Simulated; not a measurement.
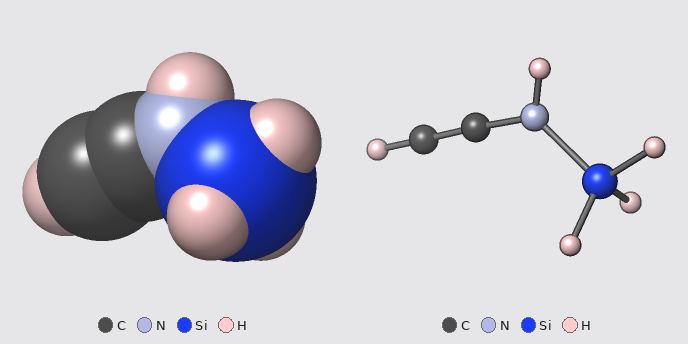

Simulated data, not a measurement (program: the program).

Two views of one molecule.

Question: Count the atoms of each element.

Answer: C2H5NSi, 9 atoms: 2 carbon, 5 hydrogen, 1 nitrogen and 1 silicon.

Question: Count the bonded pairs by element.

Answer: 3 Si–H, 1 C–C, 1 C–N, 1 C–H, 1 N–Si, 1 N–H. Sticks follow a distance rule.

Question: How many atoms are distinct by symmetry?

Answer: 8: 1 C, 1 C, 1 N, 1 Si, 1 H, 1 H, 1 H, 2 H.

Question: What is the point group of this geometry?

Answer: Cs.

Run time: the PBE0-D4/def2-TZVP run behind this (9 atoms in its input) took 26 s on 2 threads of Arm Neoverse V1. The host was shared, so the time is rough. The program was a development build.
